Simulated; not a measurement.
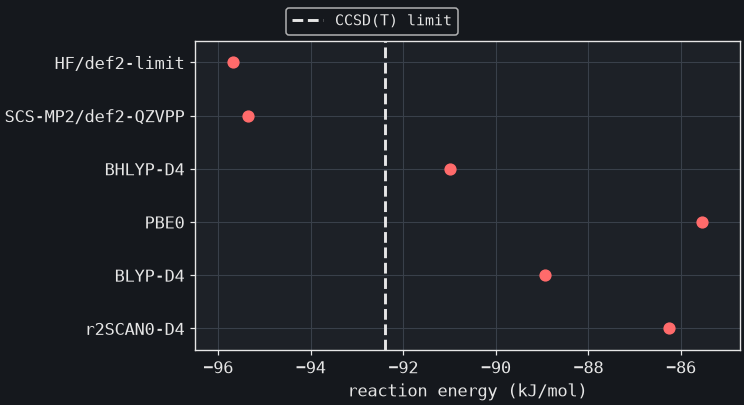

Electronic reaction energy of Si₂N₂H₈ (N[SiH2][SiH2]N) + CHF₃S (FC(F)(F)S) → Si₂NH₆F (N[SiH2][SiH2]F) + CH₃F₂NS (NC(F)(F)S) (SMILES in brackets) at several levels (functionals in def2-TZVPP unless a basis is named), isolated molecules at PBE0-D4 triple-zeta geometries, minima by their frequencies, no zero-point or thermal terms. The line is frozen-core CCSD(T) at the basis limit (MP2 extrapolated from triple and quadruple zeta, plus CCSD(T) less MP2 in a smaller set). No dispersion term is added to PBE0. The distance of SCS-MP2/def2-QZVPP to the limit includes basis error. The limit lies 4.7 kJ/mol from CCSD(T)/def2-TZVPP, so the line itself is uncertain by a part of that.

What do zero-point energy and temperature add?

Answer. Zero-point change 2.5 kJ/mol; at 298.15 K and 1 bar the CCSD(T) limit plus thermal terms gives an enthalpy of reaction of −89.9 and a free energy of −92.1 kJ/mol (harmonic PBE0-D4 modes, ideal gas).

Which level comes closest to the line (CCSD(T) limit), and which misses most?

Answer. Closest BHLYP-D4 (−91.0 kJ/mol), against −92.4 kJ/mol; farthest PBE0 (−85.5 kJ/mol).

Known limits of this run: one conformer of each flexible molecule.
